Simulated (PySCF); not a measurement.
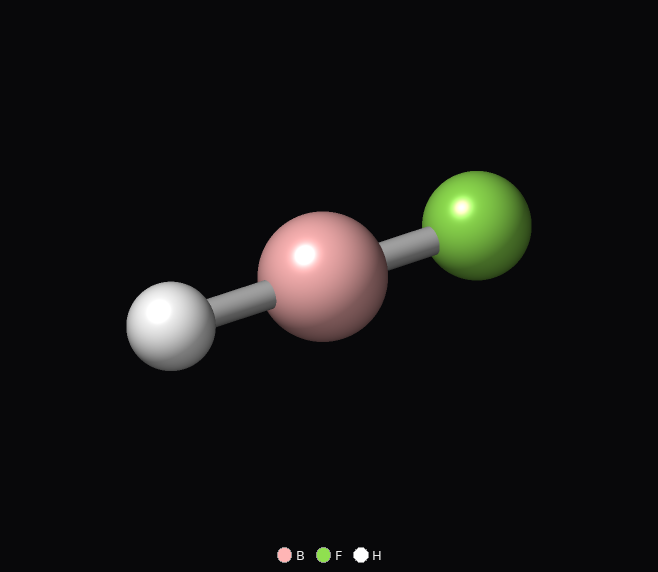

(Drawn from a calculation with PySCF.)

A ball-and-stick model of a molecule.

The species has charge +1 and is a spin singlet.

> Which formula does it have?

BFH⁺, 3 atoms: 1 boron, 1 fluorine and 1 hydrogen.

> How many bonds of each kind are drawn?

1 B–F, 1 B–H.

> Give the symmetry (Schoenflies symbol).

C∞v.

Cost: the PBE0-D3(BJ)/def2-SVP geometry optimisation behind this (3 atoms in its input) took 1.7 s on one thread of Intel Xeon Platinum 8488C, with a peak memory of 0.23 GiB. The host was shared with other jobs, which can slow a run.
